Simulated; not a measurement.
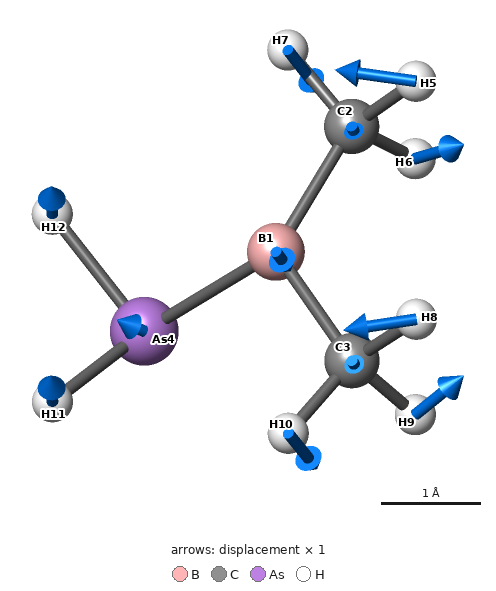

This is a relaxation of C₂H₈AsB. The starting structure is drawn; blue arrows show the displacements, at their true length. The two geometries are superimposed by the best rigid fit.

Style: ball-and-stick. Shown at a tilt.

It is one of the separated products of a reaction.

The calculation used an electronic-structure code, RKS PBE0-D4/def2-TZVP. Set-up: force threshold 0.005 eV/Å; at most 200 steps.

What happened in the run?

The atom that moves furthest after the best rigid fit is H7 (0.87 Å). Largest moves by element: H 0.87 Å, B 0.42 Å, As 0.37 Å, C 0.22 Å. Among the contacts that change: B1–As4 2.094 → 2.025 Å, B1–C2 1.591 → 1.563 Å, As4–H11 1.523 → 1.517 Å, C2–H5 1.095 → 1.100 Å. Bond angles that change, for instance: B1–C3–H8 113.1° → 106.4°, C2–B1–As4 113.1° → 119.3°, B1–C3–H9 107.7° → 112.7°. After 28 accepted moves (36 points after the start) the energy has fallen by 31.8 kJ/mol. Largest force component: 1.7 eV/Å at the start, 0.0024 eV/Å at the end. The line search rejected the trial steps at points 9, 10, 15, 16, 19, 20, 23, 26 of the run, counted from 0. The forces were under the threshold at step 11 (counted from 0), but the run went on from there. The run took 2.5 min on 8 threads of Intel Xeon @ 2.50GHz (shared host).
